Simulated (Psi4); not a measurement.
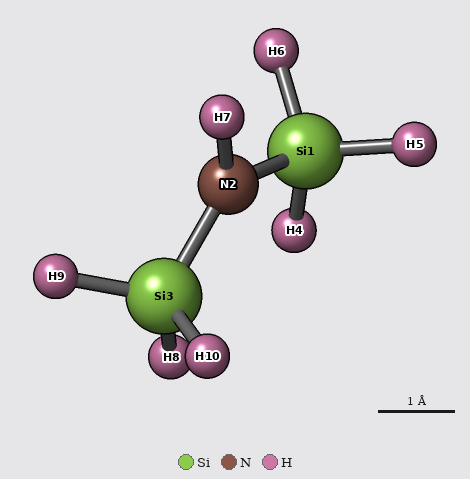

The structure (ball-and-stick view, seen at a tilt; atoms are numbered from 1 in the order of the input).

Single-point calculation of Si₂NH₇

System: Si₂NH₇, SMILES [SiH3]N[SiH3].
Method: MP2/def2-TZVP, RHF (Psi4 1.11).

### The input (h7nsi2.dat)
```
memory 1.6 GB

molecule molecule1 {
  Si
  N 1 1.725626
  Si 2 1.725629 1 128.94281
  H 1 1.483629 2 107.37908 3 10.1699
  H 1 1.489755 4 108.97528 2 122.21035
  H 1 1.488432 4 109.82499 5 117.08941
  H 2 1.3143 1 115.47103 4 -173.90175
  H 3 1.483631 2 107.37706 7 173.95867
  H 3 1.488436 8 109.82301 2 120.70542
  H 3 1.489742 8 108.97874 9 117.08866
  symmetry c1
}

set basis def2-TZVP
set reference rhf
set num_frozen_docc 11

energy_value, wavefunction = energy("mp2", return_wfn=True)
```

Command:
```bash
psi4 -i h7nsi2.dat -o h7nsi2.out -n 1
```

### What the program printed
```
Psi4 1.11 release

    SCF Algorithm Type (re)set to DF.

   => Loading Basis Set <=

    Name: DEF2-TZVP
    Role: ORBITAL
    Keyword: BASIS

         ---------------------------------------------------------
                                   SCF
                              RHF Reference
                        1 Threads,   1525 MiB Core
         ---------------------------------------------------------

  ==> Geometry <==

    Molecular point group: c1
    Full point group: C1

    Geometry (in Angstrom), charge = 0, multiplicity = 1:

       Center              X                  Y                   Z               Mass
    ------------   -----------------  -----------------  -----------------  -----------------
         SI          -0.000637531932     0.541192428545    -1.467159205838    27.976926534650
         N           -0.000637531932     0.541192428545     0.258466794162    14.003074004430
         SI          -0.000637531932    -0.800956480131     1.343101180756    27.976926534650
         H           -0.250639794568    -0.852462176487    -1.910307849287     1.007825032230
         H            1.293846211951     1.006532612715    -2.039121013869     1.007825032230
         H           -1.062933576004     1.438134615863    -1.998621006895     1.007825032230
         H            0.083612415189     1.724751390606     0.823687653416     1.007825032230
         H           -0.249260379853    -2.021727526853     0.537455057984     1.007825032230
         H           -1.063781947752    -0.651349316332     2.374015034454     1.007825032230
         H            1.293410560912    -0.952423076863     2.065478249915     1.007825032230

  Running in c1 symmetry.

  Rotational constants: A =      0.79666  B =      0.10069  C =      0.09523 [cm^-1]
  Rotational constants: A =  23883.18987  B =   3018.56281  C =   2854.99090 [MHz]
  Nuclear repulsion =  155.426538698637557

  Charge       = 0
  Multiplicity = 1
  Electrons    = 42
  Nalpha       = 21
  Nbeta        = 21

  ==> Algorithm <==

  SCF Algorithm Type is DF.
  DIIS enabled.
  MOM disabled.
  Fractional occupation disabled.
  Guess Type is SAD.
  Energy threshold   = 1.00e-08
  Density threshold  = 1.00e-08
  Integral threshold = 1.00e-12

  ==> Primary Basis <==

  Basis Set: DEF2-TZVP
    Blend: DEF2-TZVP
    Number of shells: 65
    Number of basis functions: 147
    Number of Cartesian functions: 162
    Spherical Harmonics?: true
    Max angular momentum: 3

   => Loading Basis Set <=

    Name: (DEF2-TZVP AUX)
    Role: JKFIT
    Keyword: DF_BASIS_SCF

  ==> Integral Setup <==

  DFHelper Memory: AOs need 0.078 GiB; user supplied 1.118 GiB.
  SCF_SUBTYPE=INCORE selected. In-core MEM_DF algorithm will be used.
  Using in-core AOs.

  ==> MemDFJK: Density-Fitted J/K Matrices <==

    J tasked:                   Yes
    K tasked:                   Yes
    wK tasked:                   No
    Memory [MiB]:              1144
    Algorithm:                 Core
    Schwarz Cutoff:           1E-12
    Mask sparsity (%):       2.8044
    Fitting Condition:        1E-10

   => Auxiliary Basis Set <=

  Basis Set: (DEF2-TZVP AUX)
    Blend: DEF2-UNIVERSAL-JKFIT
    Number of shells: 143
    Number of basis functions: 459
    Number of Cartesian functions: 543
    Spherical Harmonics?: true
    Max angular momentum: 4

  Minimum eigenvalue in the overlap matrix is 1.5152803820E-03.
  Reciprocal condition number of the overlap matrix is 2.4247486680E-04.
    Using symmetric orthogonalization.

  ==> Pre-Iterations <==

  SCF Guess: Superposition of Atomic Densities via on-the-fly atomic UHF (no occupation information).

   -------------------------
    Irrep   Nso     Nmo
   -------------------------
     A        147     147
   -------------------------
    Total     147     147
   -------------------------

  ==> Iterations <==

                           Total Energy        Delta E     RMS |[F,P]|

   @DF-RHF iter SAD:  -635.59987902415469   -6.35600e+02   0.00000e+00
   @DF-RHF iter   1:  -636.29045704463317   -6.90578e-01   3.39328e-03 DIIS/ADIIS
   @DF-RHF iter   2:  -636.38031796641769   -8.98609e-02   2.22168e-03 DIIS/ADIIS
   @DF-RHF iter   3:  -636.42809167446001   -4.77737e-02   3.52359e-04 DIIS/ADIIS
   @DF-RHF iter   4:  -636.43070876004936   -2.61709e-03   8.99568e-05 DIIS
   @DF-RHF iter   5:  -636.43090015899600   -1.91399e-04   1.99751e-05 DIIS
   @DF-RHF iter   6:  -636.43091394409612   -1.37851e-05   4.16909e-06 DIIS
   @DF-RHF iter   7:  -636.43091456355580   -6.19460e-07   8.71121e-07 DIIS
   @DF-RHF iter   8:  -636.43091458552351   -2.19677e-08   2.11561e-07 DIIS
   @DF-RHF iter   9:  -636.43091458710728   -1.58377e-09   5.72406e-08 DIIS
   @DF-RHF iter  10:  -636.43091458727486   -1.67574e-10   2.31745e-08 DIIS
   @DF-RHF iter  11:  -636.43091458730999   -3.51292e-11   4.85802e-09 DIIS
  Energy and wave function converged.

  ==> Post-Iterations <==

    Orbital Energies [Eh]
    ---------------------

    Doubly Occupied:

       1A    -68.780223     2A    -68.780222     3A    -15.562656
       4A     -6.127578     5A     -6.127577     6A     -4.234448
       7A     -4.234430     8A     -4.234244     9A     -4.234206
      10A     -4.233875    11A     -4.233865    12A     -1.100206
      13A     -0.736334    14A     -0.680702    15A     -0.570826
      16A     -0.530313    17A     -0.518678    18A     -0.476312
      19A     -0.473620    20A     -0.467445    21A     -0.394641

    Virtual:

      22A      0.088103    23A      0.149953    24A      0.152887
      25A      0.153009    26A      0.159200    27A      0.168231
      28A      0.181617    29A      0.208145    30A      0.222651
      31A      0.277505    32A      0.284924    33A      0.295207
      34A      0.303407    35A      0.323798    36A      0.368661
      37A      0.371946    38A      0.387348    39A      0.389976
      40A      0.392714    41A      0.422331    42A      0.458381
      43A      0.459499    44A      0.487119    45A      0.488262
      46A      0.541525    47A      0.561125    48A      0.581374
      49A      0.589735    50A      0.624634    51A      0.661851
      52A      0.730379    53A      0.745868    54A      0.764747
      55A      0.783480    56A      0.794876    57A      0.815176
      58A      0.832762    59A      0.862130    60A      1.104023
      61A      1.115638    62A      1.116670    63A      1.131778
      64A      1.154195    65A      1.186379    66A      1.196254
      67A      1.225199    68A      1.236154    69A      1.260823
      70A      1.261277    71A      1.281689    72A      1.297989
      73A      1.298782    74A      1.310502    75A      1.316208
      76A      1.332621    77A      1.416279    78A      1.424252
      79A      1.429716    80A      1.465136    81A      1.516929
      82A      1.534175    83A      1.590778    84A      1.591450
      85A      1.603392    86A      1.666874    87A      1.701022
      88A      1.738536    89A      1.765535    90A      1.865499
      91A      1.881785    92A      1.946969    93A      1.977515
      94A      2.001983    95A      2.059430    96A      2.130271
      97A      2.140861    98A      2.154845    99A      2.187225
     100A      2.204813   101A      2.235680   102A      2.258060
     103A      2.280025   104A      2.305146   105A      2.330864
     106A      2.345552   107A      2.349734   108A      2.441804
     109A      2.456735   110A      2.571418   111A      2.625948
     112A      2.641698   113A      2.700274   114A      2.725585
     115A      2.746841   116A      2.756880   117A      2.837640
     118A      2.953015   119A      2.969700   120A      3.049363
     121A      3.145773   122A      3.165849   123A      3.181314
     124A      3.187771   125A      3.400290   126A      3.412433
     127A      4.448983   128A      4.459501   129A      4.550283
     130A      4.560818   131A      4.628874   132A      4.700039
     133A      4.941130   134A      5.186545   135A      5.345479
     136A      5.430677   137A      5.540159   138A      5.679193
     139A      6.757510   140A      6.763894   141A      6.787238
     142A      6.848124   143A      7.165965   144A      7.236522
     145A     11.675142   146A     11.711349   147A     33.215077

    Final Occupation by Irrep:
              A
    DOCC [    21 ]
    NA   [    21 ]
    NB   [    21 ]

  @DF-RHF Final Energy:  -636.43091458730999

   => Energetics <=

    Nuclear Repulsion Energy =            155.4265386986375574
    One-Electron Energy =               -1190.2501034501678987
    Two-Electron Energy =                 398.3926501642202993
    Total Energy =                       -636.4309145873099851

Computation Completed

Properties will be evaluated at   0.000000,   0.000000,   0.000000 [a0]

Properties computed using the SCF density matrix

 Multipole Moments:

 ------------------------------------------------------------------------------------
     Multipole            Electronic (a.u.)      Nuclear  (a.u.)        Total (a.u.)
 ------------------------------------------------------------------------------------

 L = 1.  Multiply by 2.5417464519 to convert [e a0] to [Debye]
 Dipole X            :         -0.0103039            0.0414603            0.0311564
 Dipole Y            :          0.6880607           -0.2964852            0.3915755
 Dipole Z            :          0.3286877           -0.1416514            0.1870364
 Magnitude           :                                                    0.4350686

 ------------------------------------------------------------------------------------

	total time  =          1 seconds =       0.02 minutes

  //>>>>>>>>>>>>>>>>>>>>>>>>>>>>>>>>>>>//
  //               DFMP2               //
  //<<<<<<<<<<<<<<<<<<<<<<<<<<<<<<<<<<<//

   => Loading Basis Set <=

    Name: (DEF2-TZVP AUX)
    Role: RIFIT
    Keyword: DF_BASIS_MP2

	 --------------------------------------------------------
	                          DF-MP2
	      2nd-Order Density-Fitted Moller-Plesset Theory
	              RMP2 Wavefunction,   1 Threads

	 --------------------------------------------------------

   => Auxiliary Basis Set <=

  Basis Set: (DEF2-TZVP AUX)
    Blend: DEF2-TZVP-RI
    Number of shells: 129
    Number of basis functions: 407
    Number of Cartesian functions: 499
    Spherical Harmonics?: true
    Max angular momentum: 4

	 --------------------------------------------------------
	                 NBF =   147, NAUX =   407
	 --------------------------------------------------------
	   CLASS    FOCC     OCC    AOCC    AVIR     VIR    FVIR
	   PAIRS      11      21      10     126     126       0
	 --------------------------------------------------------

	-----------------------------------------------------------
	 ==================> DF-MP2 Energies <====================
	-----------------------------------------------------------
	 Reference Energy          =    -636.4309145873099851 [Eh]
	 Singles Energy            =      -0.0000000000000000 [Eh]
	 Same-Spin Energy          =      -0.0871509775740145 [Eh]
	 Opposite-Spin Energy      =      -0.3693880531343797 [Eh]
	 Correlation Energy        =      -0.4565390307083942 [Eh]
	 Total Energy              =    -636.8874536180184123 [Eh]
	-----------------------------------------------------------
	 ================> DF-SCS-MP2 Energies <==================
	-----------------------------------------------------------
	 SCS Same-Spin Scale       =       0.3333333333333333 [-]
	 SCS Opposite-Spin Scale   =       1.2000000000000000 [-]
	 SCS Same-Spin Energy      =      -0.0290503258580048 [Eh]
	 SCS Opposite-Spin Energy  =      -0.4432656637612556 [Eh]
	 SCS Correlation Energy    =      -0.4723159896192605 [Eh]
	 SCS Total Energy          =    -636.9032305769292179 [Eh]
	-----------------------------------------------------------

	total time  =          0 seconds =       0.00 minutes

    Psi4 run time: 0:00:01.63
```

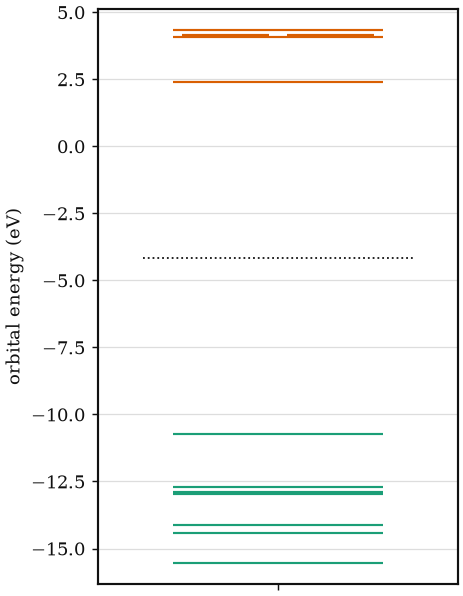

Orbital energies near the frontier (SCF reference); the dotted line parts filled from empty levels, and levels within 0.02 eV of each other stand side by side. Highest filled −10.74 eV, lowest empty 2.40 eV, 13.14 eV apart.

### Results in brief

- outcome: converged
- total energy: −636.887454 hartree
- SCF energy: −636.430915 hartree
- MP2 energy: −636.887454 hartree
- correlation energy: −0.456539 hartree
- basis functions: 147
- HOMO of the SCF reference: −10.74 eV
- LUMO of the SCF reference: 2.40 eV
- hardware: 1 thread of Intel Xeon (Granite Rapids), 64 GiB of memory available, shared host
- wall time: 2.4 s
- peak memory: 0.28 GiB
